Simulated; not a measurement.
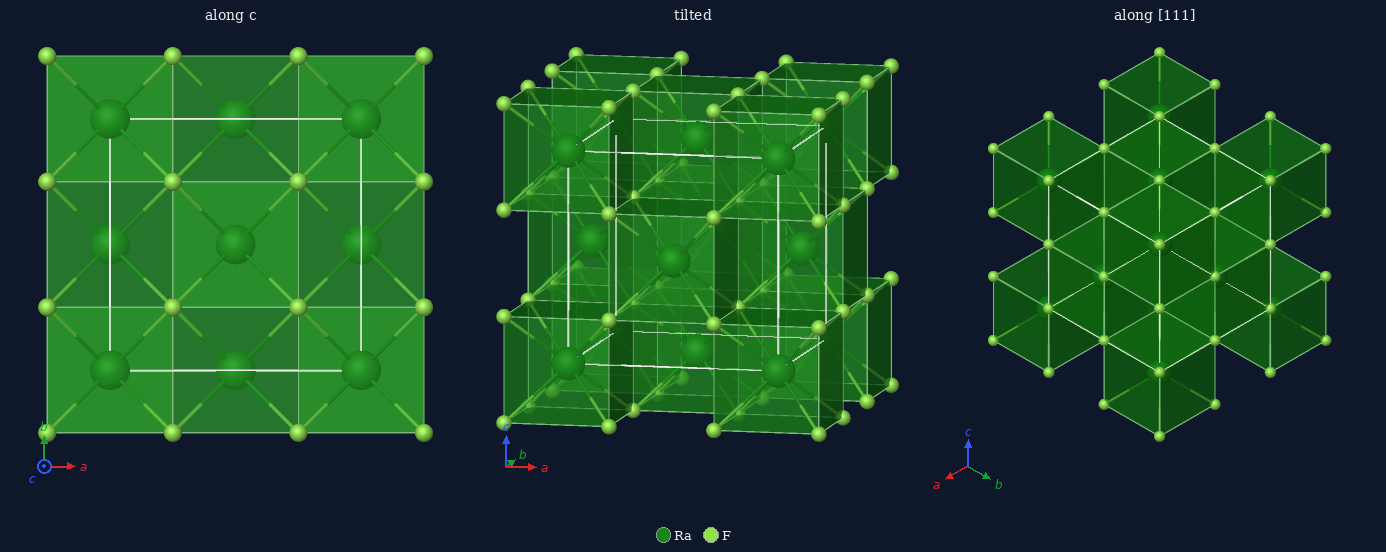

The figure gives a polyhedral picture of the atoms, viewed along the c axis, slightly off an axis and along [111]. The parallelepiped is the conventional unit cell. Some neighbours outside the box are added.

The composition is RaF₂.

> To which structure type does it belong?

Fluorite (CaF₂ type).

> Give the coordination environment of F.

Each F has four Ra in a tetrahedral arrangement.

> What shapes are drawn, and how do they link up?

The polyhedra are RaF8 cubes; they share edges.

Source of the structure: a structure type known for this compound. The cell was then strained or its atoms displaced on purpose. It went into a calculation with the program.

Timing: the PBE single point behind this (3 atoms in its input) needed 0.6 s of wall time on 8 threads of Arm Neoverse V2. The host was shared, and the program was a development build.
